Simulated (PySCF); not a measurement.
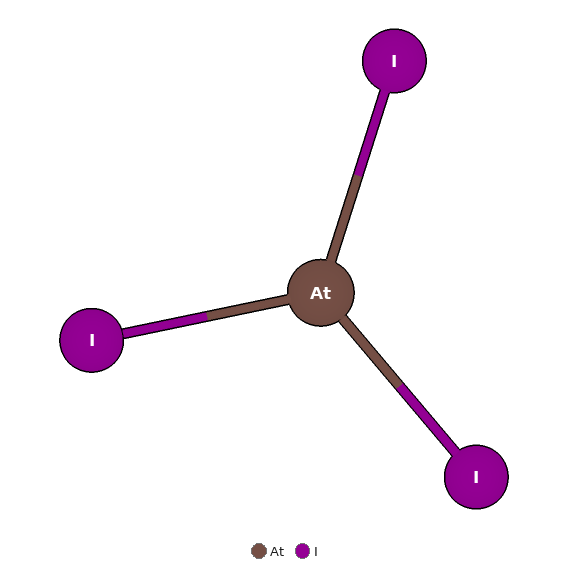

Sticks follow a distance rule. Harmonic vibrations computed with RKS-based PBE0, At def2-TZVP with ECP60, I def2-TZVP with ECP28; scalar-relativistic core potentials; density fitting (PySCF 2.14.0) at a stationary point of the same level.

Minimum or transition state?

A minimum: no imaginary frequency, and the lowest mode lies at 26 cm⁻¹.

How many vibrational modes are there, and where do they lie?

6 modes: 26, 26, 64, 134, 158, 158 cm⁻¹.

Its softest mode lies under 30 cm⁻¹, so another, bent or twisted shape can't be ruled out.

Run time: the PySCF run behind this (4 atoms in its input) took 1.8 min (wall time) on 8 threads (processor not recorded).
